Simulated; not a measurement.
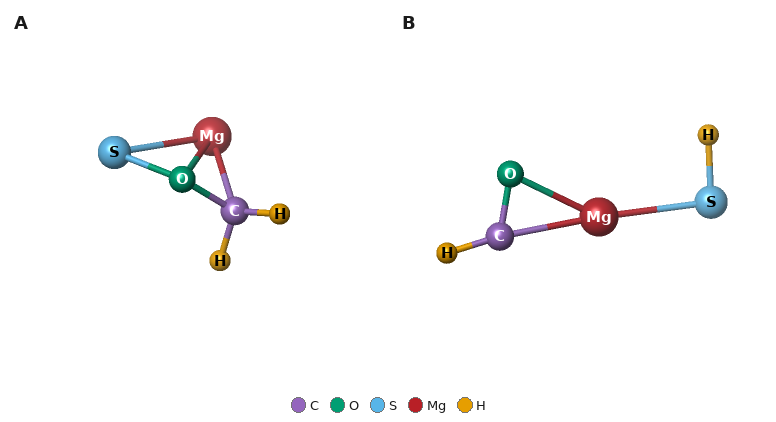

2 stationary structures of one formula. Geometries: PBE0-D4/def2-TZVP. Electronic energies: RHF-CCSD(T) (frozen core)/def2-TZVPP, without zero-point energy. No frequency run is at hand to confirm each as a minimum.

Question: Which structure is the most stable?

Answer: B is lowest (Cs); A lies 2.111 eV above it (C1).

Give E(B) − E(A) in eV at these levels too: PBE0-D4/def2-TZVP; r2SCAN-D4/def2-TZVPP; ωB97M-V/def2-TZVPP; RHF-CCSD(T) (frozen core)/def2-TZVPP; B3LYP-D4/def2-TZVPP; PBE-D4/def2-TZVPP; PBE0-D4/def2-TZVPP.

```json
{"level": "PBE0-D4/def2-TZVP", "E(B) − E(A) (eV)": "−1.844"}
{"level": "r2SCAN-D4/def2-TZVPP", "E(B) − E(A) (eV)": "−1.870"}
{"level": "ωB97M-V/def2-TZVPP", "E(B) − E(A) (eV)": "−2.100"}
{"level": "RHF-CCSD(T) (frozen core)/def2-TZVPP", "E(B) − E(A) (eV)": "−2.111"}
{"level": "B3LYP-D4/def2-TZVPP", "E(B) − E(A) (eV)": "−1.910"}
{"level": "PBE-D4/def2-TZVPP", "E(B) − E(A) (eV)": "−1.576"}
{"level": "PBE0-D4/def2-TZVPP", "E(B) − E(A) (eV)": "−1.850"}
```

Cost: 14 timed runs behind this (inputs of 6 atoms) needed 1.6 to 50 s of wall time each (median 4.3 s), on 2 threads of Arm Neoverse V1. Among them: PBE-D4/def2-TZVPP (2 runs), 1.6 to 2.2 s each; CCSD(T)/def2-TZVPP (2 runs), 45 to 50 s each. Each time covers all that its run computed. The hosts were shared with other jobs. The program was a development build.
